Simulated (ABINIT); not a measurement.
# Run report: NaLaMnMoO6, fields calculation (part 1 of 3)

The run: fields calculation of NaLaMnMoO6 (20 atoms in the cell). Method and program: Kohn-Sham DFT of a periodic cell, PBE, unnamed-code PAW PBE generated set soft_1, frozen core, spin-polarised (ABINIT 10.8.3).

The structure was built on a prototype by a generator; it need not be a known phase.

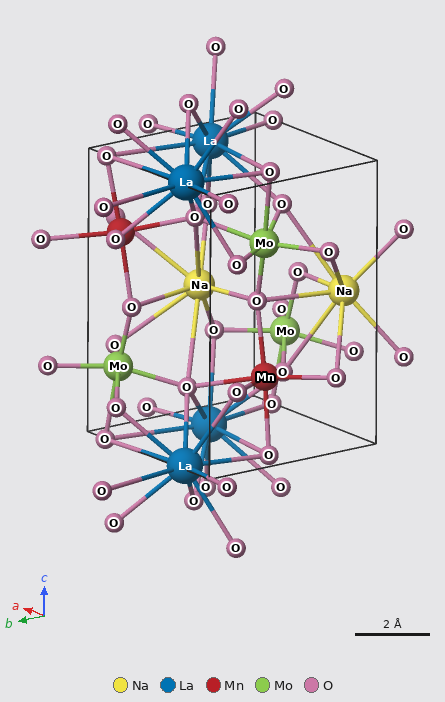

**Figure 1.** The structure as given in the input (ball-and-stick view of the cell of the calculation, seen at an oblique angle; bonded neighbours outside the cell are drawn too). An atom can appear more than once, as a periodic image.

**The input**
```
# Pseudopotentials
pp_dirpath "./"
pseudos "Na.GGA_PBE-dft_soft_1.xml, La.GGA_PBE-dft_soft_1.xml, Mn.GGA_PBE-dft_soft_1.xml, Mo.GGA_PBE-dft_soft_1.xml, O.GGA_PBE-dft_soft_1.xml"

# Structure
acell 5.5573500253 5.59794 8.0248665132 Angstrom
rprim
     0.9999999955     0.0000000000     0.0000953692
     0.0000000000     1.0000000000     0.0000000000
    -0.0078381366     0.0000000000     0.9999692813
ntypat 5
znucl 11 57 25 42 8
natom 20
typat 1 1 2 2 3 3 4 4 5 5 5 5 5 5 5 5 5 5 5 5
xred
     0.7500800000     0.5157200000     0.4992400000
     0.2499200000     0.0157200000     0.5007600000
     0.2571500000     0.9589600000     0.9993700000
     0.7428500000     0.4589600000     0.0006300000
     0.2476700000     0.4876200000     0.2560700000
     0.7523300000     0.9876200000     0.7439300000
     0.7555900000     0.9966600000     0.2709000000
     0.2444100000     0.4966600000     0.7291000000
     0.6733500000     0.9783000000     0.4906100000
     0.0340200000     0.8101700000     0.2772600000
     0.9335300000     0.2891000000     0.2802600000
     0.4781700000     0.2096600000     0.1992200000
     0.5443500000     0.7356300000     0.2007900000
     0.8295600000     0.0181800000     0.0039200000
     0.3266500000     0.4783000000     0.5093900000
     0.9659800000     0.3101700000     0.7227400000
     0.0664700000     0.7891000000     0.7197400000
     0.5218300000     0.7096600000     0.8007800000
     0.4556500000     0.2356300000     0.7992100000
     0.1704400000     0.5181800000     0.9960800000
chkprim 0
chksymtnons 0
tolsym 1.0e-6

# Plane-wave basis
ecut 16.0
pawecutdg 32.0
pawxcdev 0
pawovlp -1

# k points
kptopt 1
ngkpt 2 2 2
nshiftk 1
shiftk 0.0 0.0 0.0

# Exchange and correlation
ixc 11

# Bands and occupations
nband 108
occopt 3
tsmear 0.05 eV

# Spin
nsppol 2
spinat
     0.0000000000     0.0000000000     0.0000000000
     0.0000000000     0.0000000000     0.0000000000
     0.0000000000     0.0000000000     0.0000000000
     0.0000000000     0.0000000000     0.0000000000
     0.0000000000     0.0000000000     4.0000000000
     0.0000000000     0.0000000000     4.0000000000
     0.0000000000     0.0000000000     1.0000000000
     0.0000000000     0.0000000000     1.0000000000
     0.0000000000     0.0000000000     0.0000000000
     0.0000000000     0.0000000000     0.0000000000
     0.0000000000     0.0000000000     0.0000000000
     0.0000000000     0.0000000000     0.0000000000
     0.0000000000     0.0000000000     0.0000000000
     0.0000000000     0.0000000000     0.0000000000
     0.0000000000     0.0000000000     0.0000000000
     0.0000000000     0.0000000000     0.0000000000
     0.0000000000     0.0000000000     0.0000000000
     0.0000000000     0.0000000000     0.0000000000
     0.0000000000     0.0000000000     0.0000000000
     0.0000000000     0.0000000000     0.0000000000

# SCF cycle
nstep 100
tolvrs 1.0e-9

# Output
iomode 3
prtwf 0
prteig 0
prtebands 0
enunit 2
prtden 1
prtvha 1
prtvclmb 1
prtpot 1
```

Machine: 4 threads of AMD EPYC (Zen 3), 32 GiB of memory available, shared host.

Command:
```bash
mpirun --bind-to none -np 4 abinit run.abi > log 2>&1
```

**What the program printed**
```
.Version 10.8.3 of ABINIT
 Symmetries : space group P2_1 (#  4); Bravais mP (primitive monocl.)
================================================================================
 Values of the parameters that define the memory need of the present run
     intxc =       0    ionmov =       0      iscf =      17    lmnmax =      40
     lnmax =      10     mgfft =      60  mpssoang =       4    mqgrid =    3862
     natom =      20  nloc_mem =       2    nspden =       2   nspinor =       1
    nsppol =       2      nsym =       2    n1xccc =       1    ntypat =       5
    occopt =       3   xclevel =       2
       mpw =        2598          nfft =       96000          nkpt =           8
Pmy_natom=         5
 PAW method is used; the additional fine FFT grid is defined by:
   mgfftf=        80    nfftf =    233280
================================================================================
================================================================================

--------------------------------------------------------------------------------
------------- Echo of variables that govern the present computation ------------
--------------------------------------------------------------------------------
 -outvars: echo values of preprocessed input variables --------
            acell      1.0501869534E+01  1.0578573469E+01  1.5164799907E+01 Bohr
              amu      2.29897680E+01  1.38905500E+02  5.49380500E+01
                       9.59400000E+01  1.59994000E+01
          chkprim           0
      chksymtnons           0
             ecut      1.60000000E+01 Hartree
           enunit           2
              ixc          11
         kptrlatt        2    0    0      0    2    0      0    0    2
          kptrlen      2.10037391E+01
            natom          20
            nband         108
            ngfft          40      40      60
          ngfftdg          54      54      80
             nkpt           8
           nspden           2
           nsppol           2
            nstep         100
             nsym           2
           ntypat           5
           occopt           3
        pawecutdg      3.20000000E+01 Hartree
          pawovlp     -1.0000000000E+00
         pawxcdev           0
        prtebands           0
           prteig           0
           prtpot           1
         prtvclmb           1
           prtvha           1
            prtwf           0
            rprim      9.9999999550E-01  0.0000000000E+00  9.5369200000E-05
                       0.0000000000E+00  1.0000000000E+00  0.0000000000E+00
                      -7.8381366000E-03  0.0000000000E+00  9.9996928130E-01
          spgroup           4
           spinat      0.0000000000E+00  0.0000000000E+00  0.0000000000E+00
                       0.0000000000E+00  0.0000000000E+00  0.0000000000E+00
                       0.0000000000E+00  0.0000000000E+00  0.0000000000E+00
                       0.0000000000E+00  0.0000000000E+00  0.0000000000E+00
                       0.0000000000E+00  0.0000000000E+00  4.0000000000E+00
                       0.0000000000E+00  0.0000000000E+00  4.0000000000E+00
                       0.0000000000E+00  0.0000000000E+00  1.0000000000E+00
                       0.0000000000E+00  0.0000000000E+00  1.0000000000E+00
                       0.0000000000E+00  0.0000000000E+00  0.0000000000E+00
                       0.0000000000E+00  0.0000000000E+00  0.0000000000E+00
                       0.0000000000E+00  0.0000000000E+00  0.0000000000E+00
                       0.0000000000E+00  0.0000000000E+00  0.0000000000E+00
                       0.0000000000E+00  0.0000000000E+00  0.0000000000E+00
                       0.0000000000E+00  0.0000000000E+00  0.0000000000E+00
                       0.0000000000E+00  0.0000000000E+00  0.0000000000E+00
                       0.0000000000E+00  0.0000000000E+00  0.0000000000E+00
                       0.0000000000E+00  0.0000000000E+00  0.0000000000E+00
                       0.0000000000E+00  0.0000000000E+00  0.0000000000E+00
                       0.0000000000E+00  0.0000000000E+00  0.0000000000E+00
                       0.0000000000E+00  0.0000000000E+00  0.0000000000E+00
           tolsym      1.00000000E-06
           tolvrs      1.00000000E-09
           tsmear      1.83746611E-03 Hartree
            typat      1  1  2  2  3  3  4  4  5  5  5  5  5  5  5  5  5  5  5  5
           useylm           1
           xangst      4.1370548923E+00  2.8869696168E+00  4.0066088311E+00
                       1.3573951081E+00  8.7999616800E-02  4.0185411687E+00
                       1.3662121796E+00  5.3682005424E+00  8.0197007786E+00
                       4.1282378207E+00  2.5692305424E+00  5.4492211192E-03
                       1.3602820716E+00  2.7296675028E+00  2.0549957084E+00
                       4.1341679288E+00  5.5286375028E+00  5.9701542913E+00
                       4.1820384767E+00  5.5792428804E+00  2.1742700206E+00
                       1.3124115236E+00  2.7802728804E+00  5.8508799791E+00
                       3.7111822537E+00  5.4764647020E+00  3.9373156936E+00
                       1.7162139303E-01  4.5352830498E+00  2.2249241717E+00
                       5.1703245918E+00  1.6183644540E+00  2.2494747720E+00
                       2.6448271117E+00  1.1736641004E+00  1.5989182265E+00
                       3.0125137817E+00  4.1180126022E+00  1.6115519553E+00
                       4.6099086982E+00  1.0177054920E-01  3.1896177221E-02
                       1.7832677466E+00  2.6774947020E+00  4.0878343062E+00
                       5.3228286073E+00  1.7363130498E+00  5.8002258280E+00
                       3.2412540857E-01  4.4173344540E+00  5.7756752277E+00
                       2.8496228887E+00  3.9726341004E+00  6.4262317733E+00
                       2.4819362187E+00  1.3190426022E+00  6.4135980445E+00
                       8.8454130212E-01  2.9007405492E+00  7.9932538225E+00
            xcart      7.8179007142E+00  5.4555819096E+00  7.5713933844E+00
                       2.5651049990E+00  1.6629517494E-01  7.5939422345E+00
                       2.5817668494E+00  1.0144428814E+01  1.5155038083E+01
                       7.8012388638E+00  4.8551420795E+00  1.0297535515E-02
                       2.5705605693E+00  5.1583239951E+00  3.8833790789E+00
                       7.8124451439E+00  1.0447610730E+01  1.1281956540E+01
                       7.9029073690E+00  1.0543241034E+01  4.1087748628E+00
                       2.4800983441E+00  5.2539542992E+00  1.1056560756E+01
                       7.0131180629E+00  1.0349018425E+01  7.4404483321E+00
                       3.2431743017E-01  8.5704428676E+00  4.2044973355E+00
                       9.7704974605E+00  3.0582655900E+00  4.2508912463E+00
                       4.9979988914E+00  2.2179037136E+00  3.0215175457E+00
                       5.6928259979E+00  7.7819160012E+00  3.0453918331E+00
                       8.7114649051E+00  1.9231846567E-01  6.0275039410E-02
                       3.3698876503E+00  5.0597316903E+00  7.7248872868E+00
                       1.0058688283E+01  3.2811561330E+00  1.0960838283E+01
                       6.1250825265E-01  8.3475523246E+00  1.0914444373E+01
                       5.3850068218E+00  7.5071904482E+00  1.2143818073E+01
                       4.6901797153E+00  2.4926292666E+00  1.2119943786E+01
                       1.6715408081E+00  5.4816052003E+00  1.5105060579E+01
             xred      7.5008000000E-01  5.1572000000E-01  4.9924000000E-01
                       2.4992000000E-01  1.5720000000E-02  5.0076000000E-01
                       2.5715000000E-01  9.5896000000E-01  9.9937000000E-01
                       7.4285000000E-01  4.5896000000E-01  6.3000000000E-04
                       2.4767000000E-01  4.8762000000E-01  2.5607000000E-01
                       7.5233000000E-01  9.8762000000E-01  7.4393000000E-01
                       7.5559000000E-01  9.9666000000E-01  2.7090000000E-01
                       2.4441000000E-01  4.9666000000E-01  7.2910000000E-01
                       6.7335000000E-01  9.7830000000E-01  4.9061000000E-01
                       3.4020000000E-02  8.1017000000E-01  2.7726000000E-01
                       9.3353000000E-01  2.8910000000E-01  2.8026000000E-01
                       4.7817000000E-01  2.0966000000E-01  1.9922000000E-01
                       5.4435000000E-01  7.3563000000E-01  2.0079000000E-01
                       8.2956000000E-01  1.8180000000E-02  3.9200000000E-03
                       3.2665000000E-01  4.7830000000E-01  5.0939000000E-01
                       9.6598000000E-01  3.1017000000E-01  7.2274000000E-01
                       6.6470000000E-02  7.8910000000E-01  7.1974000000E-01
                       5.2183000000E-01  7.0966000000E-01  8.0078000000E-01
                       4.5565000000E-01  2.3563000000E-01  7.9921000000E-01
                       1.7044000000E-01  5.1818000000E-01  9.9608000000E-01
            znucl       11.00000   57.00000   25.00000   42.00000    8.00000

================================================================================

 chkinp: Checking input parameters for consistency.

================================================================================
== DATASET  1 ==================================================================

--- !DatasetInfo
iteration_state: {dtset: 1, }
dimensions: {natom: 20, nkpt: 8, mband: 108, nsppol: 2, nspinor: 1, nspden: 2, mpw: 2598, }
cutoff_energies: {ecut:  16.0, pawecutdg:  32.0, }
electrons: {nelect:   1.70000000E+02, charge:   0.00000000E+00, occopt:   3.00000000E+00, tsmear:   1.83746611E-03, }
meta: {optdriver: 0, ionmov: 0, optcell: 0, iscf: 17, paral_kgb: 0, }
...

 Exchange-correlation functional for the present dataset will be:
  GGA: Perdew-Burke-Ernzerhof functional - ixc=11
  J.P.Perdew, K.Burke, M.Ernzerhof, PRL 77, 3865 (1996)

 Real(R)+Recip(G) space primitive vectors, cartesian coordinates (Bohr,Bohr^-1):
 R(1)= 10.5018695  0.0000000  0.0010016  G(1)=  0.0952211  0.0000000  0.0007464
 R(2)=  0.0000000 10.5785735  0.0000000  G(2)=  0.0000000  0.0945307  0.0000000
 R(3)= -0.1188638  0.0000000 15.1643341  G(3)= -0.0000063  0.0000000  0.0659442
 Unit cell volume ucvol=  1.6846799E+03 bohr^3
 Angles (23,13,12)=  9.00000000E+01  9.04436325E+01  9.00000000E+01 degrees

 Coarse grid specifications (used for wave-functions):

 getcut: wavevector=  0.0000  0.0000  0.0000  ngfft=  40  40  60
         ecut(hartree)=     16.000   => boxcut(ratio)=   2.09994

 Fine grid specifications (used for densities):

 getcut: wavevector=  0.0000  0.0000  0.0000  ngfft=  54  54  80
         ecut(hartree)=     32.000   => boxcut(ratio)=   2.00459

--- Pseudopotential description ------------------------------------------------
- pspini: atom type   1  psp file is ./Na.GGA_PBE-dft_soft_1.xml
 Pseudopotential format is: paw10
 basis_size (lnmax)=  6 (lmn_size= 14), orbitals=   0   0   0   1   1   2
 Spheres core radius: rc_sph= 2.63805767
 Shapefunction is NUMERIC type: directly read from atomic data file
 Radius for shape functions =  2.63805767
 Compensation charge density is not taken into account in XC energy/potential

- pspini: atom type   2  psp file is ./La.GGA_PBE-dft_soft_1.xml
 Pseudopotential format is: paw10
 basis_size (lnmax)= 10 (lmn_size= 40), orbitals=   0   0   0   1   1   2   2   3   3   3
 Spheres core radius: rc_sph= 2.63805767
 Shapefunction is NUMERIC type: directly read from atomic data file
 Radius for shape functions =  2.63805767
 Compensation charge density is not taken into account in XC energy/potential

- pspini: atom type   3  psp file is ./Mn.GGA_PBE-dft_soft_1.xml
 Pseudopotential format is: paw10
 basis_size (lnmax)=  9 (lmn_size= 31), orbitals=   0   0   0   1   1   2   2   2   3
 Spheres core radius: rc_sph= 2.63805767
 Shapefunction is NUMERIC type: directly read from atomic data file
 Radius for shape functions =  2.63805767
 Compensation charge density is not taken into account in XC energy/potential

- pspini: atom type   4  psp file is ./Mo.GGA_PBE-dft_soft_1.xml
 Pseudopotential format is: paw10
 basis_size (lnmax)=  8 (lmn_size= 26), orbitals=   0   0   0   1   1   2   2   3
 Spheres core radius: rc_sph= 2.63805767
 Shapefunction is NUMERIC type: directly read from atomic data file
 Radius for shape functions =  2.63805767
 Compensation charge density is not taken into account in XC energy/potential
```

The ABINIT run behind this (20 atoms in its input) took 9.5 min (wall time) on 4 MPI ranks of AMD EPYC 7R43 (Zen 3). The machine was shared with other jobs.
